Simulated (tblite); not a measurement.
## Molecular dynamics of C3H12N2Si2

- system: C3H12N2Si2, SMILES C=CCN([SiH3])[SiH2]N
- method: GFN2-xTB Langevin dynamics, gas phase (tblite 0.8.0)

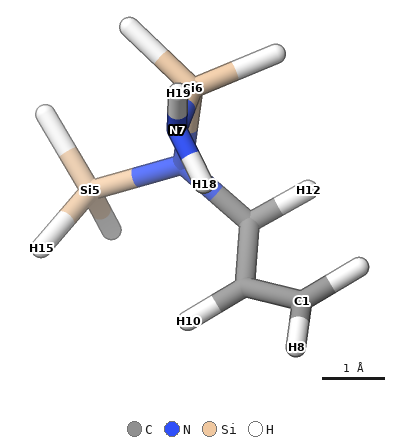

*The starting structure (stick view, seen at a tilt; atoms are numbered from 1 in the order of the input).*

Bond lengths as drawn: C–C 1.32 to 1.50 Å, C–H 1.08 to 1.10 Å, C–N 1.45 Å, H–N 1.01 Å, H–Si 1.46 to 1.47 Å and N–Si 1.72 to 1.74 Å.

**The input**
```
{"job": {"kind": "md", "xc": "GFN2-xTB", "basis": "xTB", "temperature": 400, "steps": 2000, "every": 50}, "charge": 0, "multiplicity": 1}
C     -1.124145     2.271539     0.578093
C     -1.294565     1.025494     0.176534
C     -0.874734    -0.184487     0.951687
N      0.063809    -1.006224     0.209235
Si    -0.578376    -2.133442    -0.933680
Si     1.717201    -0.464761     0.205722
N      1.864450     0.901267    -0.835242
H     -1.427983     3.115421    -0.019570
H     -0.684009     2.500984     1.535424
H     -1.730794     0.808252    -0.789516
H     -1.763932    -0.782952     1.182040
H     -0.417378     0.123401     1.897011
H     -1.761036    -2.719135    -0.291331
H      0.459865    -3.130082    -1.166836
H     -0.990122    -1.525706    -2.208880
H      2.036840    -0.213820     1.621864
H      2.555252    -1.510197    -0.364650
H      1.166385     1.626310    -0.771810
H      2.773466     1.307387    -0.983558
```

The first line tells a small driver script what to run in tblite; the rest is the geometry in Å.

Machine: 1 CPU thread, shared host.

Run as:
```bash
OMP_NUM_THREADS=1 python <driver script> task.json out
```

**What the program printed**
```
t/fs     T/K      E/eV
    0.0   325.0   -595.30853
   25.0   230.1   -594.67971
   50.0   323.8   -594.55237
   75.0   349.9   -594.66427
  100.0   420.2   -594.39534
  125.0   431.1   -594.50113
  150.0   440.7   -594.39755
  175.0   321.2   -594.21046
  200.0   314.7   -594.07948
  225.0   460.0   -594.19738
  250.0   500.8   -594.13235
  275.0   426.5   -594.15038
  300.0   421.1   -594.39270
  325.0   581.2   -594.43033
  350.0   584.1   -594.31640
  375.0   509.0   -593.87960
  400.0   750.6   -594.45929
  425.0   439.2   -593.99359
  450.0   559.5   -594.54676
  475.0   369.5   -594.03483
  500.0   433.2   -594.32846
  525.0   486.0   -594.55163
  550.0   353.2   -594.10492
  575.0   398.4   -594.21072
  600.0   501.2   -594.21218
  625.0   427.0   -594.03238
  650.0   388.7   -594.13245
  675.0   536.6   -594.49486
  700.0   424.0   -594.17877
  725.0   488.7   -594.24782
  750.0   511.4   -594.16424
  775.0   466.9   -594.03033
  800.0   612.5   -594.47752
  825.0   494.6   -594.19953
  850.0   525.1   -594.14653
  875.0   706.6   -594.18315
  900.0   503.6   -594.14463
  925.0   517.9   -594.02717
  950.0   519.6   -593.79359
  975.0   579.3   -594.01308
 1000.0   543.2   -593.95904
```

**Trajectory as extended XYZ (Å, eV, eV/Å), 11 of the 41 frames kept, from step=0 to step=40**
```
19
Properties=species:S:1:pos:R:3:forces:R:3 step=0 time_fs=0.0 energy=-595.30853 temperature=325.0
C    -1.1241    2.2715    0.5781   -0.0014  -0.0005  -0.0002
C    -1.2946    1.0255    0.1765   -0.0026  -0.0011   0.0041
C    -0.8747   -0.1845    0.9517    0.0012  -0.0006   0.0009
N     0.0638   -1.0062    0.2092    0.0058  -0.0031   0.0042
Si   -0.5784   -2.1334   -0.9337   -0.0017   0.0009  -0.0015
Si    1.7172   -0.4648    0.2057    0.0042   0.0033   0.0036
N     1.8644    0.9013   -0.8352    0.0026  -0.0034  -0.0030
H    -1.4280    3.1154   -0.0196   -0.0009  -0.0016  -0.0015
H    -0.6840    2.5010    1.5354    0.0025  -0.0015   0.0019
H    -1.7308    0.8083   -0.7895   -0.0011   0.0009  -0.0004
H    -1.7639   -0.7830    1.1820   -0.0008   0.0026  -0.0028
H    -0.4174    0.1234    1.8970   -0.0009   0.0010   0.0002
H    -1.7610   -2.7191   -0.2913    0.0006   0.0015  -0.0019
H     0.4599   -3.1301   -1.1668    0.0020  -0.0013   0.0005
H    -0.9901   -1.5257   -2.2089   -0.0011   0.0024   0.0006
H     2.0368   -0.2138    1.6219   -0.0051  -0.0019  -0.0038
H     2.5553   -1.5102   -0.3646   -0.0021   0.0008   0.0028
H     1.1664    1.6263   -0.7718   -0.0029   0.0023  -0.0009
H     2.7735    1.3074   -0.9836    0.0018  -0.0008  -0.0026
19
Properties=species:S:1:pos:R:3:forces:R:3 step=4 time_fs=100.0 energy=-594.39534 temperature=420.2
C    -0.8742    2.2397    0.8480   -1.2203  -0.4879  -2.7015
C    -1.1251    1.0062    0.3845    0.1010   0.7420   0.5978
C    -0.8808   -0.3234    1.0756    0.5274   1.2579   0.6952
N     0.0355   -1.0908    0.2506   -0.2389  -0.3890  -0.2032
Si   -0.7158   -2.0007   -1.0386    0.4594   0.3078   0.0293
Si    1.6549   -0.4818    0.1131    1.5797   0.6275   0.0385
N     1.8993    0.9018   -0.9460   -1.0646  -1.2855  -1.0036
H    -1.0663    3.1935    0.2580    0.2326  -1.5355   0.8190
H    -0.5372    2.3268    1.8168    0.7963   0.4260   1.6225
H    -1.5771    0.7500   -0.5642    0.1610   0.6705  -0.2597
H    -1.8926   -0.7372    1.0947    0.2735  -0.5930   0.3724
H    -0.4547   -0.2201    2.1288   -0.5455  -0.0568  -1.1908
H    -2.0351   -2.3282   -0.3732    0.6992  -0.2545  -0.5990
H     0.3834   -2.8730   -1.6087   -0.7648   0.1172   0.5552
H    -0.9340   -1.0943   -2.1922   -0.3026  -0.1371  -0.0059
H     2.0388    0.3135    1.3069   -0.1801  -0.6065   0.1048
H     2.6379   -1.6833   -0.1715   -1.0419   0.8924   0.2338
H     1.5692    0.7195   -1.9284    0.9048   0.7545   1.3058
H     2.6895    1.5291   -0.8348   -0.3763  -0.4501  -0.4108
19
Properties=species:S:1:pos:R:3:forces:R:3 step=8 time_fs=200.0 energy=-594.07948 temperature=314.7
C    -0.7713    2.1920    1.2844   -0.0071  -1.6456  -1.0537
C    -1.2284    1.1349    0.5587    0.0496   0.9923   1.4236
C    -0.9976   -0.3603    0.9113   -2.3747   0.5528  -2.8717
N    -0.0454   -1.0155    0.0086    0.2620   0.4629   0.2986
Si   -0.5954   -2.0082   -1.2465   -0.7457   1.4061  -1.7744
Si    1.6461   -0.5383    0.1855   -1.4793   3.1866  -0.8490
N     1.8897    0.9627   -0.8226    0.7874  -2.3866   2.0926
H    -0.8358    3.2105    0.9352   -0.4624  -0.1057  -0.0387
H    -0.1578    2.1048    2.1700   -0.0108  -0.3436  -0.1411
H    -1.9535    1.4003   -0.2436    0.9227  -0.7079   0.3462
H    -2.0457   -0.8822    0.8947    1.6252   0.6801  -0.2744
H    -0.5751   -0.5715    1.8104    0.7639   0.3278   3.0056
H    -1.7156   -2.7824   -0.9512   -1.1294  -1.1237   0.9462
H     0.4701   -2.6347   -1.8956    1.3635  -0.9016  -0.2696
H    -1.2104   -1.3713   -2.4900    0.2325   0.3152   0.4498
H     1.7881   -0.0678    1.5672    0.0574  -0.0873   0.0026
H     2.5051   -1.5984   -0.1197    0.7753  -1.0455  -0.4419
H     1.2939    1.4838   -1.3867   -1.5844   0.4453  -0.6324
H     2.7743    0.9968   -1.2649    0.9541  -0.0216  -0.2184
19
Properties=species:S:1:pos:R:3:forces:R:3 step=12 time_fs=300.0 energy=-594.39270 temperature=421.1
C    -1.0197    2.1557    0.9178    0.0468  -0.4819  -0.0169
C    -1.2363    0.9650    0.3599   -0.6728   2.1664   0.1971
C    -0.9211   -0.3304    0.9902   -0.9829  -1.1501  -1.0688
N     0.0252   -1.0123    0.1197    0.2738  -0.2869   0.4998
Si   -0.5301   -2.0012   -1.2105    1.1801  -0.0185   1.1249
Si    1.6164   -0.4074    0.2781    1.8573  -1.9472   1.5405
N     1.8595    0.8108   -0.8233    2.4900   1.1351  -0.7979
H    -1.3052    3.0681    0.4339    0.0292   0.1595  -0.2041
H    -0.5542    2.2874    1.8689    0.1442  -0.1015   0.4042
H    -1.7187    1.1002   -0.6177    0.2143  -1.1070   0.2876
H    -1.8330   -0.9964    0.9136    0.4888   0.7600   0.7745
H    -0.5473   -0.2081    2.0259   -0.2684  -0.1667  -0.6420
H    -1.6324   -2.7229   -0.4857    0.3058   0.0786  -0.7079
H     0.7929   -2.8117   -1.4676   -1.4407   0.5974  -0.0940
H    -0.9200   -0.9661   -2.1907   -0.1345  -0.5600  -0.3049
H     2.0211    0.0611    1.6499   -0.5140  -0.0733  -0.4080
H     2.6273   -1.5828    0.0962   -0.8090   0.7301  -0.1010
H     1.2033    1.2263   -1.3903   -1.9241   0.7145  -1.0886
H     2.7619    1.1368   -1.1772   -0.2839  -0.4486   0.6055
19
Properties=species:S:1:pos:R:3:forces:R:3 step=16 time_fs=400.0 energy=-594.45929 temperature=750.6
C    -0.7550    2.2574    0.9142   -0.5673   0.8111   1.5037
C    -1.2056    1.1271    0.4416   -0.4158  -1.0443  -1.8659
C    -0.8267   -0.2065    0.9770    0.5346  -0.2419   1.2463
N     0.0116   -0.9415    0.0834   -1.2939  -1.1509  -1.2357
Si   -0.7955   -2.0416   -1.0044   -0.4454   0.7226   0.7698
Si    1.6664   -0.5877    0.0444    1.0933   1.6721  -0.1936
N     2.0287    0.8652   -0.8397    2.1062  -1.4723  -0.2149
H    -1.0624    3.2304    0.5288    0.4117  -0.3679   0.1252
H    -0.3651    2.1895    1.9480    0.1887   0.5206  -0.8995
H    -1.7346    1.0223   -0.5535    0.5823   0.3291   1.1191
H    -1.7070   -0.7702    1.2682   -0.4111  -0.2126  -0.3325
H    -0.2058   -0.2152    1.8840   -0.3670   0.9791   0.3255
H    -2.0663   -2.3759   -0.3775   -0.5128   0.1843   0.1426
H    -0.1814   -3.3004   -0.8056    0.9053  -0.8762  -0.3845
H    -1.1433   -1.4195   -2.2576    0.1832   0.0241  -0.5079
H     1.9877   -0.2261    1.4219    0.2046  -0.4543   0.3317
H     2.3288   -1.5103   -0.8079    0.3944  -0.9278  -0.0893
H     2.9907    1.1936   -1.0573   -1.4715  -0.2850   0.3481
H     1.3233    1.5195   -0.8787   -1.1197   1.7901  -0.1883
19
Properties=species:S:1:pos:R:3:forces:R:3 step=20 time_fs=500.0 energy=-594.32846 temperature=433.2
C    -0.8715    2.3715    0.9963    1.1961  -0.0837   2.0494
C    -1.2268    1.2594    0.3654    1.1383  -0.2685   0.7259
C    -0.9341   -0.1412    0.9988   -0.4666   0.1442  -1.6889
N    -0.0050   -0.9465    0.1212   -0.6843   0.9343   0.7037
Si   -0.8146   -2.1228   -0.8523   -0.0095  -0.1943   0.2540
Si    1.7298   -0.5295    0.0450   -1.0810   0.3120   0.5437
N     2.1342    0.6522   -1.1652   -0.2660   0.0939   0.0063
H    -0.7744    3.3894    0.6047   -0.5650  -0.6564  -0.0231
H    -0.4741    2.3033    2.0936   -0.7488   0.0973  -1.9807
H    -1.5340    1.3704   -0.6720   -0.0778  -0.6447   0.2622
H    -1.9233   -0.6499    1.2177    1.0744   0.1970  -0.5661
H    -0.4025   -0.0768    1.9228    0.0904   0.5943   0.6910
H    -1.1394   -3.3906   -0.0375    0.1716   0.9167  -0.6451
H    -0.0504   -2.2631   -2.0718    0.5448  -0.5215  -0.1322
H    -1.9120   -1.3919   -1.4686   -0.7100  -0.0681   0.2497
H     2.1673   -0.2629    1.5041   -0.2817   0.1263  -1.1305
H     2.1899   -1.8209   -0.3715    0.5065  -0.5157  -0.1901
H     2.8325    1.3609   -0.9764   -0.2805  -0.1876  -0.1298
H     1.5800    0.8680   -2.0077    0.4491  -0.2754   1.0008
19
Properties=species:S:1:pos:R:3:forces:R:3 step=24 time_fs=600.0 energy=-594.21218 temperature=501.2
C    -0.8645    2.4628    0.9169    0.5226  -1.2053   0.0612
C    -1.0578    1.3212    0.2206    0.7720   0.3658  -0.5512
C    -1.1636   -0.1409    0.6348   -2.1282   1.6313   0.4688
N    -0.1077   -0.9348    0.2038    0.5291  -0.7875  -0.5884
Si   -0.4878   -2.1299   -0.9554    0.0166  -0.4724  -1.4635
Si    1.4935   -0.4200    0.3686    1.7658   0.9110  -0.9836
N     2.0489    0.3430   -1.0990    1.0781   2.0526   0.2551
H    -0.7747    3.3803    0.2992    0.0048  -0.6115   1.0195
H    -0.6412    2.4856    2.0516   -0.8237   0.0717  -2.0911
H    -0.9708    1.3417   -0.9053   -0.4590   0.3320   1.1869
H    -2.1151   -0.5396    0.2360    0.0838   0.2693  -0.3806
H    -1.3469   -0.2475    1.6881    0.4426   0.2376   1.1326
H    -1.5889   -2.8186   -0.2927   -0.0207  -0.3773  -0.0343
H     0.7980   -2.8287   -1.3106   -0.7605   0.2268   0.2844
H    -1.0843   -1.6102   -2.2770    0.3930  -0.1987   0.7296
H     1.8741    0.3828    1.4688   -0.2522   1.0036   0.7590
H     2.3090   -1.5554    0.6452    0.3626  -1.1505   0.0030
H     2.7143    1.2045   -1.1873   -1.6185  -2.2777   0.4180
H     2.1271   -0.2416   -1.9075    0.0918  -0.0209  -0.2253
19
Properties=species:S:1:pos:R:3:forces:R:3 step=28 time_fs=700.0 energy=-594.17877 temperature=424.0
C    -0.6946    2.3181    0.1384   -0.8572  -3.6122   0.9131
C    -1.1753    1.1313   -0.2851    0.9483   1.1018  -1.5487
C    -1.3397   -0.0316    0.5827    1.5199  -1.4651  -0.8462
N    -0.1537   -0.9704    0.3374   -0.6902   0.4893  -0.7565
Si   -0.4505   -2.1730   -0.9747    0.0307   0.1817   1.9306
Si    1.4748   -0.3020    0.6918   -0.8730  -0.4794   1.3313
N     2.2010    0.4124   -0.6708   -0.1261   0.2983  -1.9140
H    -0.6084    3.0951   -0.4977    0.5299   2.2498  -1.6030
H    -0.3731    2.3711    1.1651   -0.4201   0.4578   0.0095
H    -1.2435    0.8429   -1.4072   -0.3000   0.9363   1.8059
H    -2.2336   -0.5420    0.2959   -0.6117  -0.6584  -0.2291
H    -1.4495    0.2052    1.6126    0.4290   0.2868   0.9531
H    -1.6312   -3.0152   -0.4483    0.6095   0.7285  -0.5635
H     0.7287   -3.0463   -0.8400   -0.1387   0.1890  -0.2768
H    -0.6197   -1.5903   -2.3250   -0.0627  -0.1633   0.2362
H     1.3435    0.9744    1.5639    0.0935  -1.2290  -0.1129
H     2.1128   -1.5782    1.3623   -0.3321   1.2044  -0.5848
H     3.1280    0.8499   -0.7222   -0.9130  -0.4810  -0.0204
H     1.6581    0.4420   -1.5696    1.1642  -0.0354   1.2762
19
Properties=species:S:1:pos:R:3:forces:R:3 step=32 time_fs=800.0 energy=-594.47752 temperature=612.5
C    -0.9173    2.4366   -0.2919    1.0722   0.5494  -0.3113
C    -1.1678    1.1817   -0.6423   -0.7180   0.4069  -1.5632
C    -1.2406    0.0065    0.3303   -0.1888   2.3988   0.9348
N    -0.1443   -0.8435    0.1291    0.5141  -1.9225  -0.3273
Si   -0.3739   -2.3561   -0.7197   -0.2154   0.8406  -0.0529
Si    1.3747   -0.3832    0.7860    1.4225   1.1484  -0.0342
N     2.3490    0.6003   -0.3022   -0.2494  -2.0400   1.2985
H    -0.6816    3.3283   -0.9191   -0.7151  -1.1740  -0.0995
H    -0.6365    2.7082    0.7098   -0.2536  -0.3556   0.4951
H    -1.4097    0.9636   -1.7731    0.5485   0.1425   2.2068
H    -2.1571   -0.5083    0.1682   -0.8380  -0.4658  -0.0244
H    -1.2165    0.4058    1.4189   -0.2309  -0.3258  -1.4622
H    -1.7456   -2.8707   -0.5975   -0.1047   0.3190  -0.2158
H     0.3339   -3.3143    0.0681    0.7027  -0.5275   0.1274
H     0.0386   -2.0392   -2.1029   -0.0980  -0.3765   0.1179
H     1.0451    0.4446    1.9535    0.0087   0.0376  -0.0761
H     2.3750   -1.3645    1.2260   -0.4269  -0.2610  -0.2397
H     2.4982    0.3076   -1.2292    0.1659  -0.6805  -1.0158
H     2.2464    1.5561   -0.3336   -0.3959   2.2860   0.2418
19
Properties=species:S:1:pos:R:3:forces:R:3 step=36 time_fs=900.0 energy=-594.14463 temperature=503.6
C    -1.1818    2.3631   -0.8214    0.5206   1.8859  -1.4095
C    -1.2688    1.0590   -0.9504    0.5087  -1.2821   0.2710
C    -1.1351    0.0718    0.1974   -0.1187   0.1168   0.9943
N     0.0306   -0.8457    0.0187   -1.6487   2.1446   0.5087
Si   -0.3156   -2.4087   -0.4396    1.3384  -3.6042  -0.7355
Si    1.5203   -0.4666    0.7554    1.2316  -0.4188   0.3166
N     2.0249    1.0583    0.1298   -1.1794   2.3313   0.8203
H    -1.1804    3.1262   -1.7210   -0.1777  -1.7221   1.7649
H    -0.9769    2.8370    0.1450   -0.3419  -0.2479  -0.4334
H    -1.3330    0.4726   -1.8732   -0.1628   0.7670   0.0463
H    -2.1091   -0.5054    0.2593    1.0003   0.4061  -0.0472
H    -1.0177    0.6037    1.1978   -0.1727  -0.4343  -1.0846
H    -1.2729   -2.2217   -1.4996   -0.5054  -0.1833  -0.1329
H    -0.4696   -3.4208    0.6786   -0.4741   0.7050  -0.3219
H     0.9171   -3.2147   -1.0735   -1.0061   1.0599   0.3215
H     1.6147   -0.8807    2.1847   -0.2883   0.5640  -0.1992
H     2.3901   -1.3968    0.0823    0.4440  -0.2752  -0.1753
H     1.2303    1.5139   -0.4175    1.4017  -0.6166   0.8266
H     2.3276    1.7762    0.8538   -0.3697  -1.1964  -1.3305
19
Properties=species:S:1:pos:R:3:forces:R:3 step=40 time_fs=1000.0 energy=-593.95904 temperature=543.2
C    -1.0061    2.4144   -0.7852   -0.5892   2.7430   1.1742
C    -0.9319    1.1141   -0.8139    0.1692  -1.7866   0.3681
C    -1.1175    0.0363    0.2246    0.1483   0.2807   1.2337
N    -0.0213   -0.9762    0.0815   -0.3953   2.4539   0.0606
Si   -0.6055   -2.4934   -0.3540   -1.3799   0.3647  -1.1415
Si    1.6007   -0.4637    0.5055   -0.1449   0.4612  -0.3988
N     2.0592    1.1881    0.2207   -0.2645   1.1030   0.1158
H    -0.5822    3.0600   -1.5918   -0.7703  -0.7218   0.6288
H    -1.4921    3.0510    0.0973    1.2341  -1.5802  -1.7180
H    -0.5791    0.5359   -1.6477    0.3789   0.5391  -0.8041
H    -2.0729   -0.5070    0.1103    0.3094   0.4713  -0.0647
H    -1.1457    0.4775    1.2646    0.2496  -0.3988  -0.7986
H    -1.7438   -1.9884   -1.3269    0.6602  -1.0425   0.7548
H    -0.8529   -3.1446    0.8997   -0.4957  -0.6071   0.3456
H     0.4075   -3.0980   -1.1225    0.7888  -0.7344  -0.6360
H     1.3874   -0.4606    1.9129    0.3709  -0.0625   1.1637
H     2.6375   -1.3664   -0.0349   -0.4295   0.1848  -0.0106
H     1.9594    1.6214   -0.7437    0.1266  -0.4725   2.0827
H     1.9880    1.8527    1.0685    0.0332  -1.1952  -2.3559
```

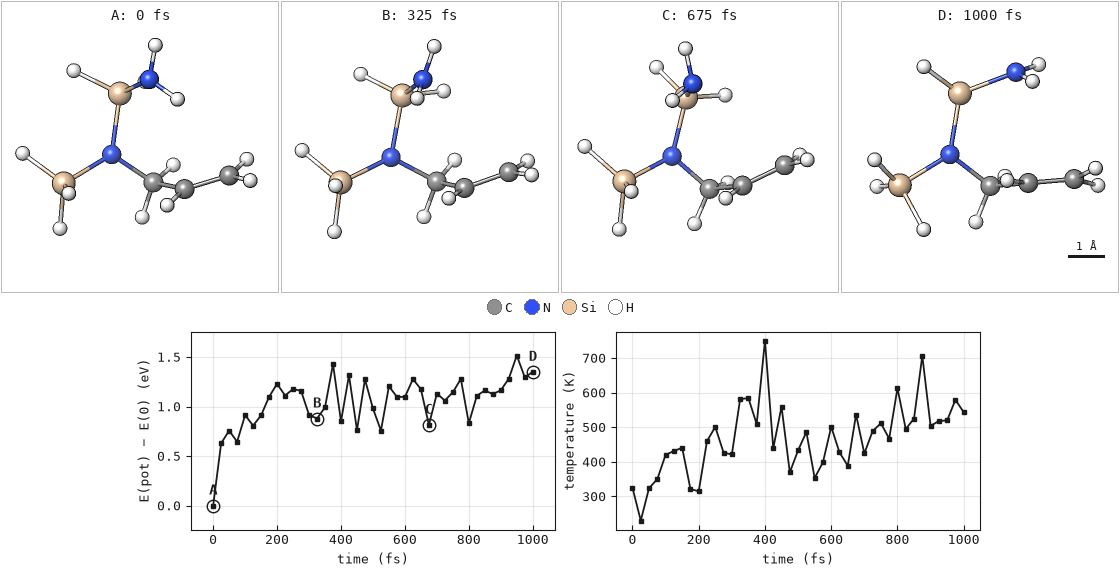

*Frames of the molecular dynamics (ball-and-stick, seen at a tilt) above the curves, on which the letters mark them.*

The trajectory kept here has 41 frames over 1000 fs. The temperature starts at 325 K, ranges from 230 to 751 K and averages 496 K over the second half. The potential energy ends 1.349 eV above its first value. After an unweighted best fit of the last frame on the first, the root-mean-square displacement is 0.84 Å, and H14 has moved furthest (1.68 Å).

**Summary**

| quantity | value |
| --- | --- |
| outcome | finished |
| mean temperature over the second half | 496 K |
| trajectory | 41 frames kept, 1000 fs |
| wall time | 57 s |
| peak memory | 0.19 GiB |
